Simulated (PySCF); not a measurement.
```yaml
atoms:
  - { symbol: C, position_ang: [-2.7176, -0.4604, -0.0736] }
  - { symbol: C, position_ang: [-1.2370, -0.1953, -0.3086] }
  - { symbol: C, position_ang: [-0.6535, 0.7350, 0.7511] }
  - { symbol: N, position_ang: [0.7490, 1.0001, 0.4692] }
  - { symbol: N, position_ang: [1.5566, -0.1450, 0.7097] }
  - { symbol: Ge, position_ang: [2.8825, -0.4051, -0.4906] }
  - { symbol: H, position_ang: [-2.8734, -0.9186, 0.9012] }
  - { symbol: H, position_ang: [-3.1095, -1.1311, -0.8341] }
  - { symbol: H, position_ang: [-3.2845, 0.4678, -0.1102] }
  - { symbol: H, position_ang: [-1.0860, 0.2630, -1.2868] }
  - { symbol: H, position_ang: [-0.6820, -1.1346, -0.2911] }
  - { symbol: H, position_ang: [-0.7893, 0.2860, 1.7501] }
  - { symbol: H, position_ang: [-1.1780, 1.6938, 0.7303] }
  - { symbol: H, position_ang: [1.0678, 1.7895, 1.0323] }
  - { symbol: H, position_ang: [1.6796, -0.3584, 1.6964] }
  - { symbol: H, position_ang: [3.5404, -1.6913, -0.1083] }
  - { symbol: H, position_ang: [2.2081, -0.4785, -1.8140] }
  - { symbol: H, position_ang: [3.9181, 0.6895, -0.5289] }
```

Geometry: GFN2-xTB.

Theory: CAM-B3LYP/def2-SVPD, SCF density, gas phase in PySCF.

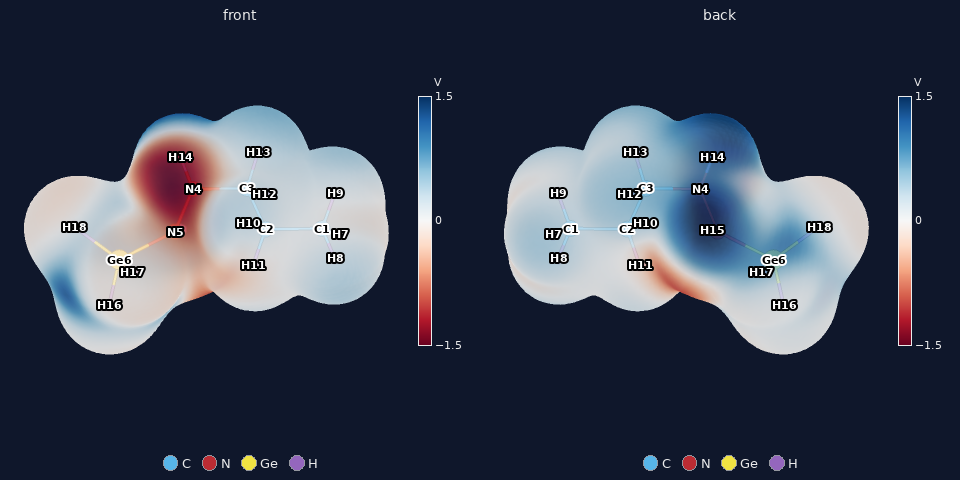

C₃H₁₂GeN₂. The electrostatic potential painted on the density surface at 0.002 e/bohr³, seen from the front and from behind; red is negative and blue positive.

Q: Describe the electrostatic potential map.

A: The most negative region (about −1.4 V) lies over N4, the most positive (about +1.5 V) over H14 and H15. N4 is a likely acceptor of a hydrogen bond.

Q: How polar is the molecule by this calculation?

A: Its dipole moment is 1.53 D.

Cost: the TDDFT CAM-B3LYP/def2-SVPD run behind this (18 atoms in its input) took 2.7 min of wall time on one thread (processor not recorded).
